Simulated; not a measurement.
Pd: geometry relaxation

Pd (1 atom in the cell), computed with DFT, PBE, PAW with the program's default frozen-core files, scalar-relativistic, no spin polarisation.

Its volume is 0.76 times that of the source entry. It belongs to a series of runs on one base structure; here: shape and atoms relaxed at 0.76 of the volume. Figures and captions count atoms from 1; the log counts them from 0 in places.

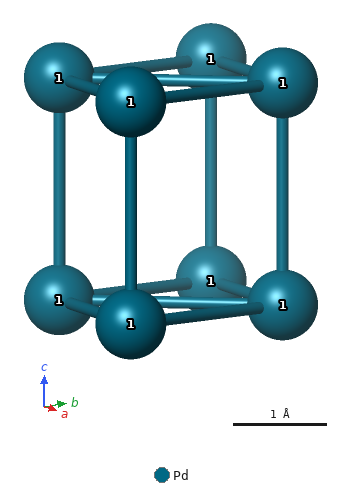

Fig. 1: The structure as given in the input (ball-and-stick view of the cell of the calculation, seen slightly off an axis; atoms are numbered from 1 in the order of the input).

The input
```yaml
crystal:
  lattice:
    - [2.4595986171, 0.0, 0.0]
    - [-1.2297993086, 2.1300748855, 0.0]
    - [0.0, 0.0, 2.4100828919]
  atoms:
    - { symbol: Pd, position: [0.0, 0.0, 0.0] }
kpoints:
  mp_grid: { grid: [16, 16, 15] }
scf:
  occupations: { method: fermi_dirac, width: 0.08 }
hamiltonian:
  xc: pbe
  pseudopotentials: { kind: paw }
output:
  forces: true
  stress: true
  write_density: true
  write_potential: true
  elf: true
  volumetric_format: npy
relax:
  f_tol: 0.005
  max_steps: 30
  cell: { stress_tol: 0.15, fix: [volume] }
```

Machine: 1 thread of Arm Neoverse V1, 24 GiB of memory available, shared host.

Launched with:
```bash
dft run input.yaml --threads 1 --pin off --max-ram 2048MiB --backend cpu --events-out ev --progress --plain --runs-dir out
```

Output
```
Engine: dft, aarch64-unknown-linux-gnu
Pseudopotentials: kind: paw
Pseudopotential: Pd, paw, valence charge 18, recommended cutoff 420 eV (normal), Pd.paw
Functional definition: PBE
  parameter kappa = 0.804
  parameter beta = 0.06672455060314922
  exchange = pbe_x(kappa = kappa, mu = beta*pi^2/3)
  correlation = pbe_c(beta = beta)
Crystal: 1 atoms, lattice volume = 12.627 Å³
Basis set: ecut = 420 eV, 231 PW (Γ), exchange–correlation on 36×36×36 points (8 copies of the dense FFT grid, shifted against one another)
Bands: 13, of which v1, the nominal top of the filled ones, is band 9 counted from 1 (8 counted from 0)
Symmetry: 24 space group operations
Space group: P6/mmm (ITA 191), of the structure as read, at distance tolerance 2.3e-5 Å
k-points: 240 of 3840
Non-local potential: Pd, projectors of the file, l = 0: 2, l = 1: 2, l = 2: 2, l = 3: 1
PAW form: soft (Blöchl's): semilocal exchange-correlation on the pseudo side does not see the compensation charge
PAW one-centre angular grid: Pd, 590 points (default); XC on 64 Gauss nodes
Initial density: superposition of atomic densities (neutral atoms: chi_scale 0, normalization atom), corrected by the library's trained network
Initial wavefunctions: pseudopotential atomic-orbital guess
Functional: x = pbe(κ = 0.804, μ = 0.2195149727645171), c = pbe(β = 0.06672455060314922)
SCF iter   1: F=—  HF=-6971.847798 eV  |F-HF|=—  |Δ(HF+E_count)|=         —  Δρ=5.20e-3  dr2=2.21e-3  ethr=1.77e-3  ⟨swp⟩=5.1  Hψ=18067  notcnv=0
preconditioner: auto → none  [metal: Δε(μ)=0.003 eV  Ē_g=16.477 eV  σ=0.080 eV  W_gap=0.01  n_scr=2 (ndim 8)  ℏωp=33.0 eV  f_vac=0.000  D(μ)=0.82/eV (n_scr^D=8)  sad-step TF]
SCF iter   2: F=—  HF=-6971.847293 eV  |F-HF|=—  |Δ(HF+E_count)|=   5.04e-4  Δρ=2.67e-3  dr2=7.89e-4  ethr=1.23e-5  ⟨swp⟩=1.1  Hψ=5116  notcnv=0
SCF iter   3: F=—  HF=-6971.847063 eV  |F-HF|=—  |Δ(HF+E_count)|=   2.30e-4  Δρ=7.02e-4  dr2=3.57e-5  ethr=4.39e-6  ⟨swp⟩=2.8  Hψ=5315  notcnv=0
SCF iter   4: F=—  HF=-6971.847056 eV  |F-HF|=—  |Δ(HF+E_count)|=   7.14e-6  Δρ=4.11e-4  dr2=1.86e-5  ethr=1.99e-7  ⟨swp⟩=2.0  Hψ=5002  notcnv=0
SCF iter   5: F=—  HF=-6971.847051 eV  |F-HF|=—  |Δ(HF+E_count)|=   4.58e-6  Δρ=1.71e-4  dr2=3.14e-6  ethr=1.03e-7  ⟨swp⟩=1.5  Hψ=3686  notcnv=0
SCF iter   6: F=—  HF=-6971.847051 eV  |F-HF|=—  |Δ(HF+E_count)|=   8.92e-7  Δρ=3.70e-5  dr2=1.45e-7  ethr=1.74e-8  ⟨swp⟩=2.6  Hψ=4699  notcnv=0
SCF iter   7: F=-6971.847051 eV  HF=-6971.847051 eV  |F-HF|=1.69e-9  |Δ(HF+E_count)|=   4.12e-8  Δρ=4.39e-6  dr2=1.98e-9  ethr=5.56e-10  ⟨swp⟩=7.0  Hψ=15077  notcnv=0
SCF 1 converged in 7 iterations: F = -6971.847051 eV  dr2 = 1.98e-9
  greatest PAW one-centre occupation: 0.999 electrons in one spin orbital (limit 2), on the Pd atom at site 0 (counted from 0), in its partial waves of l = 0
relax step   1: F+E_penalty+E_count = -6971.84705052 eV  Δ(F+E_penalty+E_count) = +0.000e0 eV  max|allowed force component| = 0.000e0 eV/Å  Δτ_max = 0.0000 Å  P = +81.721 GPa  Ω = 12.627 Å³  fix = [volume]  reactions: volume +81.721 GPa  (7 SCF iters, dr2 threshold 1.00e-7 eV, accepted)
Basis set: ecut = 420 eV, 241 PW (Γ), exchange–correlation on 36×36×36 points (8 copies of the dense FFT grid, shifted against one another)
Initial density: handed on by an earlier stage of this run
Initial wavefunctions: those handed on with the density
iter 1 solved again at ethr=1.09e-6 eV; its pass at ethr=3.10e-3 eV (dr2=1.96e-4 eV) is discarded
SCF iter   1: F=—  HF=-6971.851080 eV  |F-HF|=—  |Δ(HF+E_count)|=         —  Δρ=2.26e-3  dr2=2.06e-4  ethr=1.09e-6  ⟨swp⟩=2.2  Hψ=22325  notcnv=0
preconditioner: auto → none  [metal: Δε(μ)=0.012 eV  Ē_g=16.461 eV  σ=0.080 eV  W_gap=0.04  n_scr=2 (ndim 8)  ℏωp=33.0 eV  f_vac=0.000  D(μ)=0.83/eV (n_scr^D=8)]
SCF iter   2: F=—  HF=-6971.851033 eV  |F-HF|=—  |Δ(HF+E_count)|=   4.71e-5  Δρ=7.64e-4  dr2=1.31e-5  ethr=1.09e-6  ⟨swp⟩=2.1  Hψ=4934  notcnv=0
SCF iter   3: F=—  HF=-6971.851034 eV  |F-HF|=—  |Δ(HF+E_count)|=   6.59e-7  Δρ=2.44e-4  dr2=1.63e-6  ethr=7.28e-8  ⟨swp⟩=2.6  Hψ=5140  notcnv=0
SCF iter   4: F=—  HF=-6971.851035 eV  |F-HF|=—  |Δ(HF+E_count)|=   7.31e-7  Δρ=9.28e-5  dr2=3.66e-7  ethr=9.03e-9  ⟨swp⟩=2.3  Hψ=4665  notcnv=0
SCF iter   5: F=-6971.851035 eV  HF=-6971.851035 eV  |F-HF|=4.02e-10  |Δ(HF+E_count)|=   5.02e-8  Δρ=4.36e-6  dr2=6.17e-10  ethr=5.56e-10  ⟨swp⟩=7.2  Hψ=15691  notcnv=0
SCF 2 converged in 5 iterations: F = -6971.851035 eV  dr2 = 6.17e-10
relax step   2: F+E_penalty+E_count = -6971.85103459 eV  Δ(F+E_penalty+E_count) = -3.984e-3 eV  max|allowed force component| = 0.000e0 eV/Å  Δτ_max = 0.0000 Å  P = +81.201 GPa  Ω = 12.627 Å³  energy of the carried Pulay correction = -1.821e-5 eV  fix = [volume]  reactions: volume +81.201 GPa  (5 SCF iters, dr2 threshold 1.00e-7 eV, accepted)
Basis set: ecut = 420 eV, 229 PW (Γ), exchange–correlation on 36×36×36 points (8 copies of the dense FFT grid, shifted against one another)
iter 1 solved again at ethr=1.77e-7 eV; its pass at ethr=3.10e-3 eV (dr2=3.19e-5 eV) is discarded
SCF iter   1: F=—  HF=-6971.851327 eV  |F-HF|=—  |Δ(HF+E_count)|=         —  Δρ=4.86e-4  dr2=9.67e-6  ethr=1.77e-7  ⟨swp⟩=2.0  Hψ=19797  notcnv=0
preconditioner: auto → none  [metal: Δε(μ)=0.016 eV  Ē_g=16.447 eV  σ=0.080 eV  W_gap=0.05  n_scr=2 (ndim 8)  ℏωp=33.0 eV  f_vac=0.000  D(μ)=0.83/eV (n_scr^D=8)]
SCF iter   2: F=—  HF=-6971.851321 eV  |F-HF|=—  |Δ(HF+E_count)|=   5.40e-6  Δρ=1.62e-4  dr2=6.22e-7  ethr=5.37e-8  ⟨swp⟩=2.1  Hψ=5036  notcnv=0
SCF iter   3: F=—  HF=-6971.851322 eV  |F-HF|=—  |Δ(HF+E_count)|=   2.03e-7  Δρ=5.59e-5  dr2=1.09e-7  ethr=5.56e-10  ⟨swp⟩=7.1  Hψ=16383  notcnv=0
SCF iter   4: F=-6971.851322 eV  HF=-6971.851322 eV  |F-HF|=5.75e-9  |Δ(HF+E_count)|=   1.43e-8  Δρ=2.33e-5  dr2=1.22e-8  ethr=5.56e-10  ⟨swp⟩=7.0  Hψ=14998  notcnv=0
SCF 3 converged in 4 iterations: F = -6971.851322 eV  dr2 = 1.22e-8
relax step   3: F+E_penalty+E_count = -6971.85132166 eV  Δ(F+E_penalty+E_count) = -2.871e-4 eV  max|allowed force component| = 0.000e0 eV/Å  Δτ_max = 0.0000 Å  P = +81.268 GPa  Ω = 12.627 Å³  energy of the carried Pulay correction = -1.446e-5 eV  fix = [volume]  reactions: volume +81.268 GPa  (4 SCF iters, dr2 threshold 1.00e-7 eV, accepted)
Basis set: ecut = 420 eV, 229 PW (Γ), exchange–correlation on 36×36×32 points (8 copies of the dense FFT grid, shifted against one another)
Initial wavefunctions: pseudopotential atomic-orbital guess (no wavefunctions were taken with the density)
iter 1 solved again at ethr=6.52e-9 eV; its pass at ethr=3.10e-3 eV (dr2=1.17e-6 eV) is discarded
SCF iter   1: F=—  HF=-6971.851362 eV  |F-HF|=—  |Δ(HF+E_count)|=         —  Δρ=4.26e-5  dr2=3.69e-8  ethr=6.52e-9  ⟨swp⟩=3.1  Hψ=26332  notcnv=0
preconditioner: auto → none  [metal: Δε(μ)=0.017 eV  Ē_g=16.447 eV  σ=0.080 eV  W_gap=0.05  n_scr=2 (ndim 8)  ℏωp=33.0 eV  f_vac=0.000  D(μ)=0.83/eV (n_scr^D=8)]
SCF iter   2: F=—  HF=-6971.851327 eV  |F-HF|=—  |Δ(HF+E_count)|=   3.49e-5  Δρ=2.00e-5  dr2=8.40e-9  ethr=2.05e-10  ⟨swp⟩=2.1  Hψ=4729  notcnv=0
SCF iter   3: F=—  HF=-6971.851327 eV  |F-HF|=—  |Δ(HF+E_count)|=   1.12e-8  Δρ=9.09e-6  dr2=1.82e-9  ethr=4.67e-11  ⟨swp⟩=2.3  Hψ=4502  notcnv=0
SCF iter   4: F=-6971.851327 eV  HF=-6971.851327 eV  |F-HF|=9.19e-11  |Δ(HF+E_count)|=   3.07e-9  Δρ=1.49e-6  dr2=5.63e-11  ethr=1.00e-12  ⟨swp⟩=4.2  Hψ=15037  notcnv=0
SCF 4 converged in 4 iterations: F = -6971.851327 eV  dr2 = 5.63e-11
relax step   4: F+E_penalty+E_count = -6971.85132676 eV  Δ(F+E_penalty+E_count) = -5.097e-6 eV  max|allowed force component| = 0.000e0 eV/Å  Δτ_max = 0.0000 Å  P = +81.268 GPa  Ω = 12.627 Å³  fix = [volume]  reactions: volume +81.268 GPa  stress off target by 1.99e-2 GPa on what of the cell is left free  SCF on the basis re-selected at this cell (its energy is not comparable with the rows above)  (4 SCF iters)
```

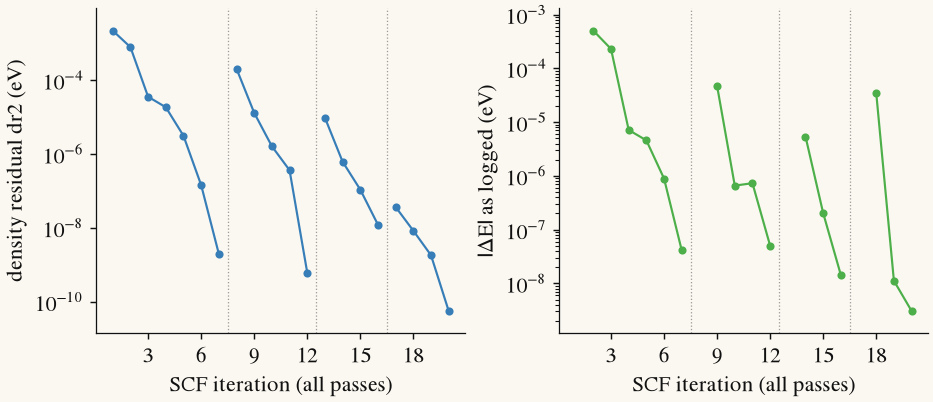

Fig. 2: Convergence of the self-consistent field: density residual dr2 and size of the energy change against the SCF iteration. The dotted lines part the SCF passes of the relaxation: geometry steps, rejected trials and re-solves on a re-selected basis. The passes take 7, 5, 4 and 4 iterations.

```
basis re-selected at this cell: Δ(F+E_penalty+E_count) = -5.097e-6 eV, ΔP = -0.000 GPa vs the last step (what re-selecting the basis moved, of the pressure what is left beyond the Pulay correction that the steps carried, after the strain that the cell walked since its last selection, with what the two solves' SCF thresholds leave and, on support functions, any second-order correction that the steps lacked; it is no measure of the basis error at this ecutwfc). The dense FFT grid was sized anew with the basis: this SCF ran on 18×18×16 points, the steps before it on 18×18×18, so part of this shift can come from that change (see relax.cell in the input reference). This SCF's stress stands 1.99e-2 GPa from its target on what of the cell is left free (relax.cell.stress_tol is 1.50e-1 GPa) and its largest allowed force component is 0.00e0 eV/Å (relax.f_tol is 5.00e-3 eV/Å): within both
SCF converged after 4 iterations
Free energy (F): -6971.851327 eV
Harris-Foulkes:  -6971.851327 eV  (|F-HF|=9.19e-11)
Internal energy: -6971.834115 eV  (E = F + TS)
E sigma→0 (E₀):  -6971.842721 eV
Entropy (-TS):   -0.017212 eV (-17.212 meV/atom)
Fermi energy:    24.516211 eV
--- Per-component energies (eV) ---
  E_band       = -68.101606
  E_kinetic    = 522.177942
  E_local      = -1587.947850  (includes V_loc(G=0)·N_el)
  E_nonlocal   = 217.492608
  E_hartree    = 663.435132
  E_xc         = -171.514965
  E_vxc        = -215.505595  (∫ρ·V_xc dr)
  E_paw        = -3751.289005  (= ΣΔE_a)
  E_vpaw       = -331.189386  (= ΣTr[D̂ρ^β])
  E_aug_tail   = 0.000215  (compensation charges beyond the density's cutoff)
  E_ewald      = -2864.188192
  E_smearing   = -0.017212  (= −TS)
  E_closure    = -0.000000  (closes the sum)
  Σ components = -6971.851327   (vs F -6971.851327, Δ=0.00e0)
--- Forces (eV/Å), atoms counted from 1 ---
  atom   1  Pd    -0.00000000    -0.00000000     0.00000000
  max |Σ_I F_I| component: 3.29e-32 eV/Å
--- Stress (GPa, compression-positive) ---
       81.277600      -0.000000       0.000000
       -0.000000      81.277600       0.000000
        0.000000       0.000000      81.247746
  P = ⅓ Tr σ = 81.2676 GPa (812.676 kbar)
--- Band table (eV; the first three rows and the last of 240) ---
  k-point 0: bands = ["-60.4493", "-25.7100", "-25.7100", "-25.6225", "16.0330", "17.6337", "20.5807", "20.5807", "24.6592", "24.6592", "41.7692", "42.1574", "49.5803"]
  k-point 1: bands = ["-60.4445", "-25.7067", "-25.7067", "-25.6641", "16.1610", "17.7819", "20.6017", "20.6017", "24.5490", "24.5490", "41.3057", "41.8633", "49.9362"]
  k-point 2: bands = ["-60.4309", "-25.7808", "-25.6973", "-25.6973", "16.4962", "18.2517", "20.6616", "20.6616", "24.2469", "24.2469", "39.4448", "42.1419", "50.9724"]
  k-point 239: bands = ["-60.1741", "-26.3563", "-26.3405", "-26.2267", "18.4070", "19.0462", "20.9450", "21.7321", "25.5618", "35.2885", "37.6332", "39.6509", "40.7162"]
--- Relaxed structure (3 steps of the walk, 3 accepted, 1 SCFs on fresh bases) ---
  F+E_penalty+E_count = -6971.85132676 eV   max|allowed force component| = 0.000e0 eV/Å   (the final SCF, on the basis selected at the relaxed cell)
  cell:  # Å, volume = 12.6267 Å³
    - [2.470235060334302, 2.8992330335039696e-11, 0.0]
    - [-1.2351175301922594, 2.139286315553995, 0.0]
    - [0.0, 0.0, 2.38937270055169]
  atoms:
    - { symbol: Pd, position: [0.0, 0.0, 0.0] }
```

File rho_z.tsv
```
# z_ang	rho[e/angstrom^3]
# format = dft-planar-average/11
# lattice	2.470235060	0.000000000	0.000000000
# lattice	-1.235117530	2.139286316	0.000000000
# lattice	0.000000000	0.000000000	2.389372701
# sites	1
# site	46	0.000000000	0.000000000	0.000000000
0.000000	3.144233e0
0.149336	2.996171e0
0.298672	2.525193e0
0.448007	1.802758e0
0.597343	1.090233e0
0.746679	6.145845e-1
0.896015	3.838615e-1
1.045351	2.886727e-1
1.194686	2.615652e-1
1.344022	2.886727e-1
1.493358	3.838615e-1
1.642694	6.145845e-1
1.792030	1.090233e0
1.941365	1.802758e0
2.090701	2.525193e0
2.240037	2.996171e0
```

Trajectory as extended XYZ (Å, eV, eV/Å), 4 frames, from step=1 to step=4
```
1
Lattice="2.4596 0.0000 0.0000 -1.2298 2.1301 0.0000 0.0000 0.0000 2.4101" Properties=species:S:1:pos:R:3:forces:R:3 step=1 energy=-6971.84705 pressure_GPa=81.72
Pd    0.0000    0.0000    0.0000    0.0000   0.0000   0.0000
1
Lattice="2.4730 0.0000 0.0000 -1.2365 2.1417 0.0000 0.0000 0.0000 2.3840" Properties=species:S:1:pos:R:3:forces:R:3 step=2 energy=-6971.85103 pressure_GPa=81.20
Pd    0.0000    0.0000    0.0000    0.0000   0.0000   0.0000
1
Lattice="2.4702 0.0000 0.0000 -1.2351 2.1393 0.0000 0.0000 0.0000 2.3894" Properties=species:S:1:pos:R:3:forces:R:3 step=3 energy=-6971.85132 pressure_GPa=81.27
Pd    0.0000    0.0000    0.0000    0.0000   0.0000   0.0000
1
Lattice="2.4702 0.0000 0.0000 -1.2351 2.1393 0.0000 0.0000 0.0000 2.3894" Properties=species:S:1:pos:R:3:forces:R:3 step=4 energy=-6971.85133 pressure_GPa=81.27
Pd    0.0000    0.0000    0.0000    0.0000   0.0000   0.0000
```

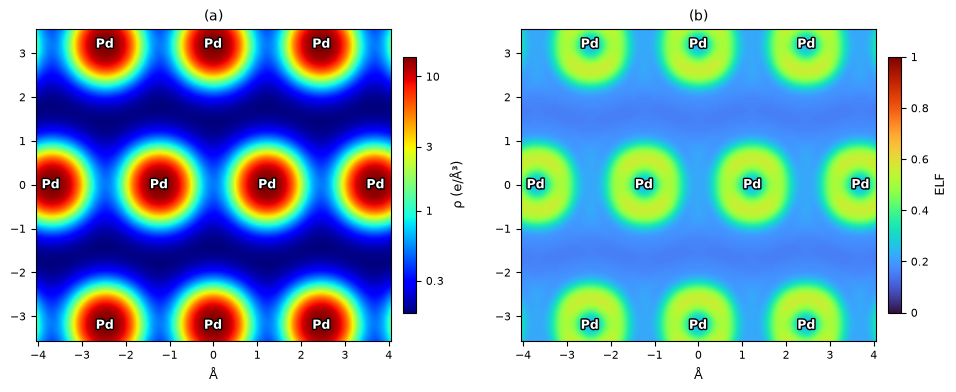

Fig. 3: (a) valence pseudo-density; (b) electron localisation function on the (101) plane of the conventional cell. The section cuts through Pd sites. Pd–Pd (2.47 Å): the density is about 0.51 e/Å³ at the midpoint; the ELF is about 0.20 at the midpoint (no localised pair between them). Away from the nuclei the density in this plane falls to 0.17 e/Å³ at its lowest. The strong features right at Pd lie inside the PAW spheres (semicore, d or f shells) and say nothing about bonding. In a PAW calculation such maps are meaningful between the atoms, not at the nuclei.

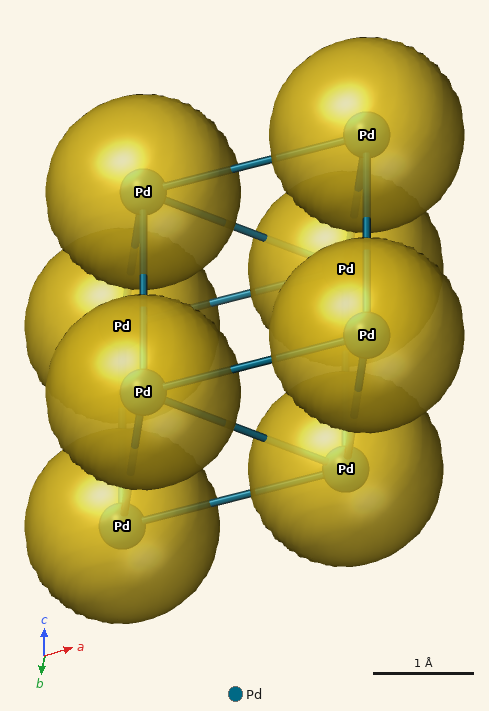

Fig. 4: Isosurface of the valence electron density at 0.8 e/Å³ (yellow), seen at an oblique angle. Sticks mark near contacts. The outline is the cell set on symmetry axes. At this value the density breaks into separate islands; it holds about 80 % of the electrons treated as valence (semicore included). It is pinched off along the Pd–Pd (2.39 Å) and Pd–Pd (2.47 Å) contacts. On the grid the lowest density along these lines, outside the cores, is 0.58 e/Å³ (Pd–Pd, 2.39 Å) and 0.51 e/Å³ (Pd–Pd, 2.47 Å).

Summary

| quantity | value |
| --- | --- |
| outcome | converged |
| space group (tolerance 0.01 Å) | P6/mmm (191) |
| electrons treated | 18 |
| free energy | −6971.8513 eV |
| Fermi energy | 24.516 eV |
| pressure | 81.27 GPa |
| final volume | 12.63 Å³ |
| largest force (length of the vector) at the end | under 0.001 eV/Å |
| final cell | a = 2.470 Å, b = 2.470 Å, c = 2.389 Å, α = 90.00°, β = 90.00°, γ = 120.00° |
| wall time | 10 s |
| peak memory | 0.31 GiB |

The cell is under a pressure of 81 GPa at this level, so it is not at its equilibrium volume.
